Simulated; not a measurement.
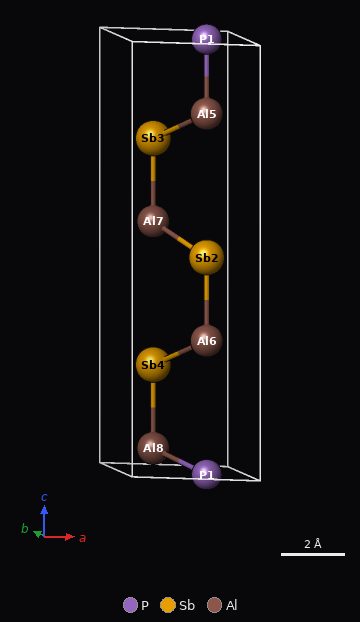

**Figure 1.** The structure as given in the input (ball-and-stick view of the cell of the calculation, seen slightly off an axis; atoms are numbered from 1 in the order of the input). An atom can appear more than once, as a periodic image. Near neighbours in the periodic cell (some may lie outside the picture): P has 4 Al at 2.39 to 2.53 Å; Sb has 4 Al at 2.63 to 2.68 Å; Al has 1 P at 2.39 Å and 3 Sb at 2.63 Å; Al has 4 Sb at 2.63 to 2.67 Å; Al has 3 P at 2.53 Å and 1 Sb at 2.68 Å.

Al$_{4}$Sb$_{3}$P: single-point calculation

System: Al$_{4}$Sb$_{3}$P (8 atoms in the cell).
Method: DFT, r2SCAN, plane waves, PAW.

The structure was built on a prototype by a generator; it need not be a known phase. The run did not end well. The geometry comes from this level: r2SCAN. Figures and captions count atoms from 1; the log counts them from 0 in places.

Input:
```yaml
crystal:
  lattice:
    - [4.2329951505, 0.0, 0.0]
    - [-2.1164975752, 3.6658813344, 0.0]
    - [0.0, 0.0, 13.964115916]
  atoms:
    - { symbol: P, position: [0.6666666667, 0.3333333333, 0.0004229513] }
    - { symbol: Sb, position: [0.6666666667, 0.3333333333, 0.4991163749] }
    - { symbol: Sb, position: [0.3333333333, 0.6666666667, 0.7590212049] }
    - { symbol: Sb, position: [0.3333333333, 0.6666666667, 0.2388838074] }
    - { symbol: Al, position: [0.6666666667, 0.3333333333, 0.8293965655] }
    - { symbol: Al, position: [0.6666666667, 0.3333333333, 0.3078861761] }
    - { symbol: Al, position: [0.3333333333, 0.6666666667, 0.5679950371] }
    - { symbol: Al, position: [0.3333333333, 0.6666666667, 0.0472778829] }
kpoints:
  mp_grid: { grid: [6, 6, 2] }
hamiltonian:
  xc: r2scan
scf:
  occupations: { method: fixed }
dielectric: {}
```

Launch command:
```bash
dft run input.yaml --threads 4 --pin off --max-ram 6451MiB --backend cpu --events-out ev --progress --plain --runs-dir out
```

Log:
```
Engine: dft, aarch64-unknown-linux-gnu
Pseudopotentials: kind: paw
Pseudopotential: P, paw, valence charge 5, recommended cutoff 500 eV (meta_gga), P.paw
Pseudopotential: Sb, paw, valence charge 15, recommended cutoff 500 eV (meta_gga), Sb.paw
Pseudopotential: Al, paw, valence charge 3, recommended cutoff 500 eV (meta_gga), Al.paw
Functional definition: r2SCAN
  parameter k0 = 0.174
  parameter k1 = 0.065
  parameter a1 = 4.9479
  exchange = r2scan_x(k0 = k0, k1 = k1, a1 = a1)
  correlation = r2scan_c
Crystal: 8 atoms, lattice volume = 216.690 Å³
Basis set: ecut = 500 eV, 5553 PW (Γ), exchange–correlation on 128×128×432 points (64 copies of the dense FFT grid, shifted against one another)
Bands: 39, of which v1, the nominal top of the filled ones, is band 31 counted from 1 (30 counted from 0)
Symmetry: 6 space group operations
k-points: 26 of 72 (irreducible under 2 space group operations, time reversal used)
Non-local potential: P, projectors of the file, l = 0: 2, l = 1: 2, l = 2: 2
Non-local potential: Sb, projectors of the file, l = 0: 2, l = 1: 2, l = 2: 2, l = 3: 2
Non-local potential: Al, projectors of the file, l = 0: 2, l = 1: 2, l = 2: 1
PAW form: soft (Blöchl's): semilocal exchange-correlation on the pseudo side does not see the compensation charge
PAW frozen core: P, regenerated for the run's functional (the file was generated under x = pbe(κ = 0.804, μ = 0.2195149727645171), c = pbe(β = 0.06672455060314922))
PAW frozen core: Sb, regenerated for the run's functional (the file was generated under x = pbe(κ = 0.804, μ = 0.2195149727645171), c = pbe(β = 0.06672455060314922))
PAW frozen core: Al, regenerated for the run's functional (the file was generated under x = pbe(κ = 0.804, μ = 0.2195149727645171), c = pbe(β = 0.06672455060314922))
PAW one-centre angular grid: P, 302 points (default); XC on 160 Gauss nodes
PAW one-centre angular grid: Sb, 590 points (default); XC on 160 Gauss nodes
PAW one-centre angular grid: Al, 302 points (default); XC on 160 Gauss nodes
Initial density: superposition of atomic densities (neutral atoms: chi_scale 0, normalization atom), corrected by the library's trained network
Initial wavefunctions: pseudopotential atomic-orbital guess
Functional: x = r2scan, c = r2scan; τ floored in thin density (d = 2e-4 eV/Å³)
SCF iter   1: F=—  HF=-22420.606154 eV  |F-HF|=—  |Δ(HF+E_count)|=         —  Δρ=3.75e-3  dr2=6.19e-2  dr2_τ=2.90e-2  ethr=1.77e-3  ⟨swp⟩=6.1  Hψ=3873  notcnv=0  defer=148
preconditioner: auto → Resta (q_TF=auto, 2.215 Å⁻¹)  ε∞=4.1  [insulator: Δε(μ)=0.716 eV  Ē_g=8.044 eV  n_scr=50 (ndim 8)  ℏωp=14.3 eV  f_vac=0.010  ε∞_Penn≈4.1]
SCF iter   2: F=—  HF=-22420.679502 eV  |F-HF|=—  |Δ(HF+E_count)|=   7.33e-2  Δρ=2.19e-3  dr2=1.50e-2  dr2_τ=1.17e-4  ethr=9.99e-5  ⟨swp⟩=3.6  Hψ=2199  notcnv=0  defer=154
SCF iter   3: F=—  HF=-22420.677498 eV  |F-HF|=—  |Δ(HF+E_count)|=   2.00e-3  Δρ=7.35e-4  dr2=1.96e-3  dr2_τ=4.62e-5  ethr=2.41e-5  ⟨swp⟩=2.9  Hψ=1340  notcnv=0  defer=156
SCF iter   4: F=—  HF=-22420.677365 eV  |F-HF|=—  |Δ(HF+E_count)|=   1.33e-4  Δρ=1.84e-4  dr2=7.44e-5  dr2_τ=1.98e-6  ethr=3.16e-6  ⟨swp⟩=2.6  Hψ=1388  notcnv=0  defer=156
SCF iter   5: F=—  HF=-22420.677394 eV  |F-HF|=—  |Δ(HF+E_count)|=   2.88e-5  Δρ=5.87e-5  dr2=1.60e-5  dr2_τ=4.99e-7  ethr=1.20e-7  ⟨swp⟩=2.5  Hψ=1693  notcnv=0  defer=153
SCF iter   6: F=—  HF=-22420.677391 eV  |F-HF|=—  |Δ(HF+E_count)|=   3.77e-6  Δρ=1.56e-5  dr2=1.07e-6  dr2_τ=9.50e-9  ethr=2.58e-8  ⟨swp⟩=2.0  Hψ=1670  notcnv=0  defer=149
SCF iter   7: F=—  HF=-22420.677459 eV  |F-HF|=—  |Δ(HF+E_count)|=   6.83e-5  Δρ=4.46e-6  dr2=5.26e-8  dr2_τ=1.23e-9  ethr=1.73e-9  ⟨swp⟩=2.0  Hψ=1425  notcnv=0  defer=149
SCF iter   8: F=—  HF=-22420.677459 eV  |F-HF|=—  |Δ(HF+E_count)|=   3.22e-8  Δρ=1.45e-6  dr2=5.22e-9  dr2_τ=1.89e-10  ethr=8.49e-11  ⟨swp⟩=2.1  Hψ=1611  notcnv=0  defer=149
SCF iter   9: F=—  HF=-22420.677459 eV  |F-HF|=—  |Δ(HF+E_count)|=  4.73e-11  Δρ=3.66e-7  dr2=5.13e-10  dr2_τ=1.68e-11  ethr=8.41e-12  ⟨swp⟩=2.0  Hψ=1748  notcnv=0  defer=149
SCF iter  10: F=-22420.677459 eV  HF=-22420.677459 eV  |F-HF|=4.00e-11  |Δ(HF+E_count)|=  9.46e-11  Δρ=9.79e-8  dr2=6.55e-11  dr2_τ=8.30e-13  ethr=1.00e-12  ⟨swp⟩=16.2  Hψ=5227  notcnv=0
SCF 1 converged in 10 iterations: F = -22420.677459 eV  dr2 = 6.55e-11
  greatest PAW one-centre occupation: 0.993 electrons in one spin orbital (limit 2), on the Sb atom at site 1 (counted from 0), in its partial waves of l = 2
DFPT response loops at Γ: preconditioner auto → Resta (q_TF=auto, 2.215 Å⁻¹)  ε∞=10.2 (no band partly filled); β = 1.00, the filter's whole step (`scf.mixing.beta` (0.50) is not read by the response loops at its default; to damp them type it under 1.00, their step now; it binds the ground state too); Broyden in place of MSR1
── the response to a field inside a basis, on 12×12×4 k-points: an SCF that follows is theirs, and a resumed run solves both again ──
Bands: 32, of which v1, the nominal top of the filled ones, is band 31 counted from 1 (30 counted from 0)
k-points: 156 of 576 (irreducible under 2 space group operations, time reversal used)
Initial density: handed on by an earlier stage of this run
Initial wavefunctions: pseudopotential atomic-orbital guess (no wavefunctions were taken with the density)
Eigensolver: Dense (156 Hₖ)
SCF iter   1: F=—  HF=-22420.402450 eV  |F-HF|=—  |Δ(HF+E_count)|=         —  Δρ=4.18e-4  dr2=3.52e-4  dr2_τ=9.40e-6  ethr=1.00e-1
preconditioner: auto → Resta (q_TF=auto, 2.215 Å⁻¹)  ε∞=5.6  [insulator: Δε(μ)=0.760 eV  Ē_g=6.628 eV  n_scr=50 (ndim 8)  ℏωp=14.3 eV  f_vac=0.012  ε∞_Penn≈5.6]
SCF iter   2: F=—  HF=-22420.402540 eV  |F-HF|=—  |Δ(HF+E_count)|=   8.99e-5  Δρ=2.46e-4  dr2=1.31e-4  dr2_τ=1.45e-6  ethr=5.68e-7
SCF iter   3: F=—  HF=-22420.402587 eV  |F-HF|=—  |Δ(HF+E_count)|=   4.69e-5  Δρ=3.23e-5  dr2=3.46e-6  dr2_τ=4.50e-8  ethr=2.12e-7
SCF iter   4: F=—  HF=-22420.402588 eV  |F-HF|=—  |Δ(HF+E_count)|=   8.12e-7  Δρ=9.25e-6  dr2=4.26e-7  dr2_τ=6.49e-9  ethr=5.58e-9
SCF iter   5: F=-22420.402588 eV  HF=-22420.402588 eV  |F-HF|=1.06e-9  |Δ(HF+E_count)|=   1.66e-8  Δρ=2.55e-6  dr2=2.67e-8  dr2_τ=3.85e-10  ethr=6.87e-10
SCF 1 converged in 5 iterations: F = -22420.402588 eV  dr2 = 2.67e-8
DFPT response loops at Γ: preconditioner auto → Resta (q_TF=auto, 2.215 Å⁻¹)  ε∞=8.9 (no band partly filled); β = 1.00, the filter's whole step (`scf.mixing.beta` (0.50) is not read by the response loops at its default; to damp them type it under 1.00, their step now; it binds the ground state too); Broyden in place of MSR1
Step cancelled. What follows is not a result of the run: it is the report of the run's own solve, on kpoints, which converged after 10 SCF iterations.
Free energy (F): -22420.677459 eV
Harris-Foulkes:  -22420.677459 eV  (|F-HF|=4.00e-11)
Internal energy: -22420.677459 eV  (E = F + TS)
E sigma→0 (E₀):  -22420.677459 eV
Fermi energy:    6.129476 eV
--- Per-component energies (eV) ---
  E_band       = -647.673472
  E_kinetic    = 780.421604
  E_local      = -6489.078159  (includes V_loc(G=0)·N_el)
  E_nonlocal   = 1165.758344
  E_hartree    = 2957.420798
  E_xc         = -585.171807
  E_vxc        = -493.987186  (∫ρ·V_xc dr)
  E_paw        = -16280.344878  (= ΣΔE_a)
  E_vpaw       = -1553.728016  (= ΣTr[D̂ρ^β])
  E_aug_tail   = -0.000004  (compensation charges beyond the density's cutoff)
  E_vtau       = 28.098227  (kinetic-family band-sum trace: ∫τ·v_τ [+ j·A + Jᵃ·Aᵃ] dr)
  E_ewald      = -3970.870193
  E_core_change = 1.186837  (= ΣΔE_core)
  E_smearing   = -0.000000  (= −TS)
  E_closure    = 0.000000  (closes the sum)
  Σ components = -22420.677459   (vs F -22420.677459, Δ=0.00e0)
--- Band table (eV; the first three rows and the last of 26) ---
  k-point 0: bands = ["-22.8963", "-22.8884", "-22.8884", "-22.8789", "-22.8745", "-22.8745", "-22.8598", "-22.8598", "-22.8551", "-22.8459", "-22.8459", "-22.8437", "-22.8437", "-22.8151", "-22.8151", "-5.8529", "-5.0205", "-4.7554", "-4.0023", "0.1203", "2.2525", "2.3720", "4.0054", "4.0054", "5.3900", "5.3900", "5.5532", "5.6696", "5.6696", "6.1295", "6.1295", "6.7069", "8.2778", "8.6887", "8.6972", "9.1751", "9.1751", "9.7789", "9.8266"]
  k-point 1: bands = ["-22.8963", "-22.8884", "-22.8884", "-22.8789", "-22.8745", "-22.8745", "-22.8598", "-22.8598", "-22.8551", "-22.8459", "-22.8459", "-22.8437", "-22.8437", "-22.8151", "-22.8151", "-5.8384", "-5.1702", "-4.4253", "-4.2209", "0.7155", "0.8309", "4.0065", "4.0065", "4.1543", "4.2604", "5.3357", "5.3357", "5.7965", "5.7965", "6.0514", "6.0514", "6.8840", "8.2236", "8.9636", "9.2306", "9.2306", "9.3097", "9.5929", "9.5929"]
  k-point 2: bands = ["-22.8954", "-22.8888", "-22.8876", "-22.8781", "-22.8747", "-22.8736", "-22.8601", "-22.8589", "-22.8541", "-22.8462", "-22.8451", "-22.8442", "-22.8431", "-22.8152", "-22.8139", "-5.6484", "-4.7835", "-4.5126", "-3.8018", "0.2834", "1.9724", "2.2276", "3.0923", "3.7170", "3.9813", "4.3409", "4.4654", "4.9437", "5.2351", "5.2730", "5.7859", "7.6231", "8.6299", "8.9173", "9.0331", "9.4652", "9.7081", "10.0690", "10.2823"]
  k-point 25: bands = ["-22.8930", "-22.8892", "-22.8862", "-22.8765", "-22.8739", "-22.8718", "-22.8599", "-22.8564", "-22.8513", "-22.8462", "-22.8449", "-22.8429", "-22.8421", "-22.8148", "-22.8111", "-4.8242", "-3.7193", "-3.4104", "-3.1890", "0.1210", "0.3793", "0.9405", "1.0612", "2.3195", "2.7424", "2.9784", "3.3198", "3.7323", "3.8810", "4.2069", "4.4563", "8.1777", "8.4096", "8.8691", "9.3093", "9.4092", "9.5813", "10.1034", "10.2733"]
End of that report.
Error: SIGTERM received: cancelled by the caller after 432 completed visits to k-points in the stopped stage of the field's basis
```

Outcome:

| quantity | value |
| --- | --- |
| outcome | stopped at the time limit |
| space group (tolerance 0.01 Å) | P3m1 (156) |
| hardware | 4 threads of Arm Neoverse V1, 24 GiB of memory available, shared host |
| wall time | 4.4 min (CPU time 17 min) |
| peak memory | 3.8 GiB |

What went wrong:

The run was cut off by its time limit, so the output is incomplete.
